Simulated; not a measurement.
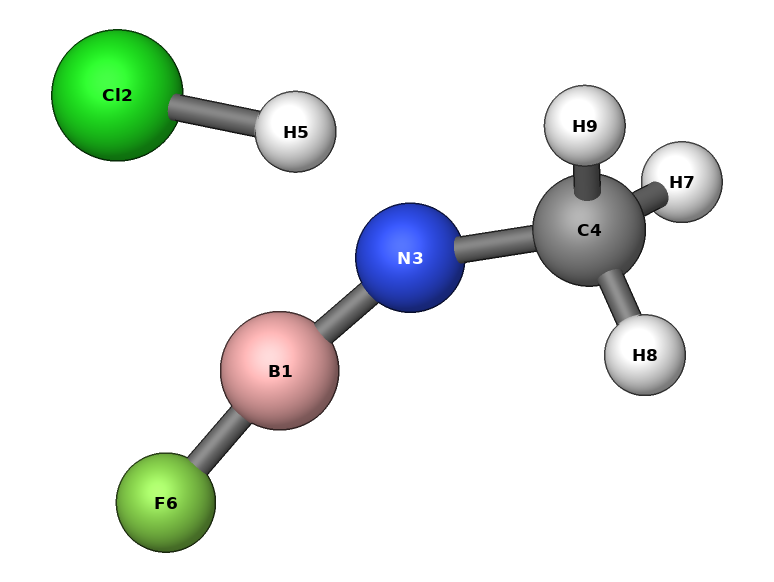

The questions are on Mulliken charges. The computed structure is the end point of a PBE0-D4/def2-TZVP saddle-point search. Level of theory: RKS PBE0-D4/def2-TZVP.

Give the Mulliken charges atom by atom.

| atom | value (e) |
| --- | --- |
| B1 | 0.14 |
| Cl2 | −0.41 |
| N3 | −0.02 |
| C4 | −0.29 |
| H5 | 0.31 |
| F6 | −0.17 |
| H7 | 0.15 |
| H8 | 0.14 |
| H9 | 0.15 |

Mulliken values depend strongly on the basis set and can even reverse the polarity of a bond.

Run time: the PBE0-D4/def2-TZVP vibrational analysis behind this (9 atoms in its input) needed 1.7 min on 4 threads (processor not recorded). The program was a development build.
